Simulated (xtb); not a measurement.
CuPH₃Cl: single-point calculation

CuPH₃Cl (Cu(PH3)Cl), computed with PTB, in an applied electric field (xtb 6.7.1 later snapshot).

The geometry comes from this level: GFN2-xTB.

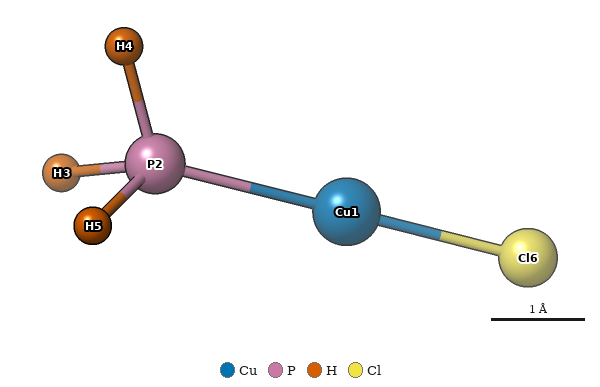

Fig. 1: The structure (ball-and-stick view, seen at a tilt; atoms are numbered from 1 in the order of the input). Sticks mark near contacts. Bond lengths as drawn: Cl–Cu 2.08 Å, Cu–P 2.19 Å and H–P 1.38 Å.

## Input (struc.xyz)
```
6

Cu    -0.00400000     0.00245000    -1.47139000
P      0.00190000     0.00172000     0.72000000
H     -1.15825000    -0.21886000     1.43303000
H      0.39444000     1.11409000     1.43659000
H      0.77259000    -0.89724000     1.42936000
Cl    -0.00667000    -0.00218000    -3.54760000
```

Hardware: 1 thread of Arm Neoverse N1, 98 GiB of memory available, shared host.

Launch command:
```bash
xtb struc.xyz --efield 0.002,0.0,0.0 --ptb | tee struc.out
```

## The program's output
```
* xtb version 6.7.1
   ID    Z sym.   atoms
    1   29 Cu     1
    2   15 P      2
    3    1 H      3-5
    4   17 Cl     6

           -------------------------------------------------
          |                Calculation Setup                |
           -------------------------------------------------

          program call               : xtb struc.xyz --efield 0.002,0.0,0.0 --ptb
          coordinate file            : struc.xyz
          omp threads                :                     1

   --------------------------------------
   --- external electric field / a.u. ---
   x =   0.0020 y =   0.0000 z =   0.0000
   --------------------------------------

           -------------------------------------------------
          |                      P T B                      |
           -------------------------------------------------

                              @@@ @

          ...................................................
          :                      SETUP                      :
          :.................................................:
          :  # atomic orbitals                  60          :
          :  # shells                           26          :
          :  # electrons                        34          :
          :  # open shells                       0          :
          :  max. iterations                     2          :
          :  Hamiltonian                       PTB          :
          :  PC potential                    false          :
          :  electronic temp.          300.0000000     K    :
          :  -> integral cutoff          0.2500000E+02      :
          :  verbosity level                     2          :
          ...................................................

          --- Calculation progress: ---
              1st iteration...
              2nd iteration...
          --- Two-step SCF done. ---

           -------------------------------------------------
          |                Property Printout                |
           -------------------------------------------------

    * Orbital Energies and Occupations

         #    Occupation            Energy/Eh            Energy/eV
      -------------------------------------------------------------
         1        2.0000           -4.5871161            -124.8218
       ...           ...                  ...                  ...
         5        2.0000           -0.8801879             -23.9511
         6        2.0000           -0.8544484             -23.2507
         7        2.0000           -0.5879883             -16.0000
         8        2.0000           -0.5495076             -14.9529
         9        2.0000           -0.5482614             -14.9190
        10        2.0000           -0.5126385             -13.9496
        11        2.0000           -0.5126375             -13.9496
        12        2.0000           -0.5081389             -13.8272
        13        2.0000           -0.5073074             -13.8045
        14        2.0000           -0.3995070             -10.8711
        15        2.0000           -0.3635158              -9.8918
        16        2.0000           -0.3427476              -9.3266
        17        2.0000           -0.3427454              -9.3266 (HOMO)
        18                          0.1302329               3.5438 (LUMO)
        19                          0.1307534               3.5580
        20                          0.1360100               3.7010
        21                          0.2379043               6.4737
        22                          0.2708055               7.3690
        23                          0.2711340               7.3779
        24                          0.3133686               8.5272
        25                          0.3209048               8.7323
        26                          0.3209053               8.7323
        27                          0.3291062               8.9554
        28                          0.3293889               8.9631
       ...                                ...                  ...
        60                         39.7682910            1082.1503
      -------------------------------------------------------------
                  HL-Gap            0.4729783 Eh           12.8704 eV
             Fermi-level            0.0000000 Eh            0.0000 eV

    * Atomic partial charges (q)     Shell populations (p)
    ----------------------------------------------------------------------------------------------------------
      #  sym   q                     1          2          3          4          5          6          7
    ----------------------------------------------------------------------------------------------------------
      1  Cu    0.24982               1.20428    0.75510    0.51694    5.79129    0.67888    5.63357    4.17012
      2  P     0.34762               0.78557    0.34419    2.61855    0.67942    0.22464
      3  H    -0.02824               0.71374    0.18646    0.12804
      4  H    -0.02357               0.71054    0.18569    0.12734
      5  H    -0.02250               0.70986    0.18552    0.12712
      6  Cl   -0.52314               1.30449    0.59394    3.96406    1.60604    0.05460
    ----------------------------------------------------------------------------------------------------------
      total:   0.00000

Wiberg/Mayer (AO) data.
largest (>0.10) Wiberg bond orders for each atom

 ---------------------------------------------------------------------------
     #   Z sym  total        # sym  WBO       # sym  WBO       # sym  WBO
 ---------------------------------------------------------------------------
     1  29      1.863 --     6      0.963     2      0.848
     2  15      3.793 --     3      0.982     4      0.980     5      0.979
                             1      0.848
     3   1      1.042 --     2      0.982
     4   1      1.039 --     2      0.980
     5   1      1.038 --     2      0.979
     6  17      1.020 --     1      0.963
 ---------------------------------------------------------------------------

Topologies differ in total number of bonds
Writing topology from bond orders to xtbtopo.mol

 --------------------------------------
    Molecular dipole moment (a.u.)
    X        Y        Z
 --------------------------------------
    0.0699   0.0027   3.7079
 --------------------------------------
    Total dipole moment (a.u. / Debye):
    3.7086   9.4262

 --------------------------------------
    Molecular quadrupole tensor: (a.u.)
         X         Y         Z
    X    9.9617
    Y   -0.0194    9.9735
    Z   -0.3351   -0.0339  -19.9353

------------------------------------------------------------------------
------------------------------------------------------------------------
 total:
 *  cpu-time:     0 d,  0 h,  0 min,  0.012 sec
 * ratio c/w:     0.997 speedup
 SCF:
 *  cpu-time:     0 d,  0 h,  0 min,  0.010 sec
 * ratio c/w:     0.996 speedup
```

## Standard error
```
normal termination of xtb
```

## Summary

| quantity | value |
| --- | --- |
| outcome | converged |
| electrons treated | 34 |
| HOMO | −9.33 eV |
| LUMO | 3.54 eV |
| dipole moment | 9.43 D |
| peak memory | 0.072 GiB |
